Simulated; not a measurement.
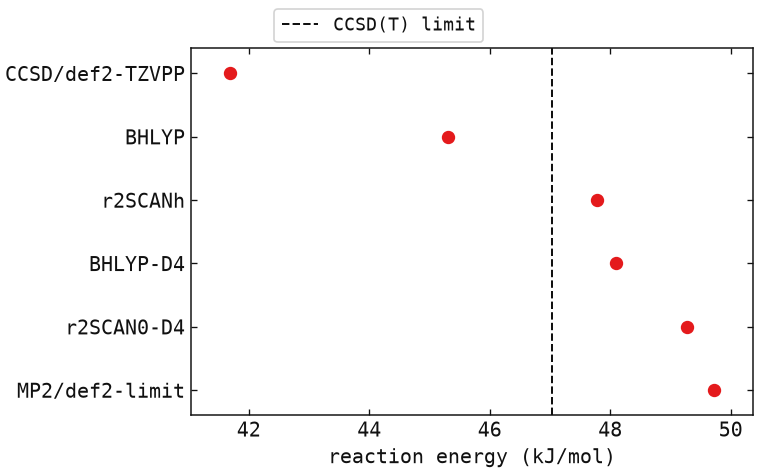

Electronic reaction energy of CH₃ClGeO ([Cl][GeH]1[CH2][O]1) + H₂O (O) → CH₄GeO₂ ([OH][GeH]1[CH2][O]1) + HCl (Cl) (SMILES in brackets) at several levels (functionals in def2-TZVPP unless a basis is named), isolated molecules at PBE0-D4 triple-zeta geometries, minima by their frequencies, no zero-point or thermal terms. The line is frozen-core CCSD(T) at the basis limit (MP2 extrapolated from triple and quadruple zeta, plus CCSD(T) less MP2 in a smaller set). No dispersion term is added to BHLYP and r2SCANh. The distance of CCSD/def2-TZVPP to the limit includes basis error. The limit lies 4.8 kJ/mol from CCSD(T)/def2-TZVPP, so the line itself is uncertain by a part of that.

Question: Which level comes closest to the line (CCSD(T) limit), and which misses most?

Answer: Closest r2SCANh (47.8 kJ/mol), against 47.0 kJ/mol; farthest CCSD/def2-TZVPP (41.7 kJ/mol).

Question: What range do the values span, the line included?

Answer: From 41.7 kJ/mol (CCSD/def2-TZVPP) to 49.7 kJ/mol (MP2/def2-limit).

Known limits of this run: no scalar relativity up to krypton; outer-core shells are correlated without core-valence functions, which makes the correlated values less sure.
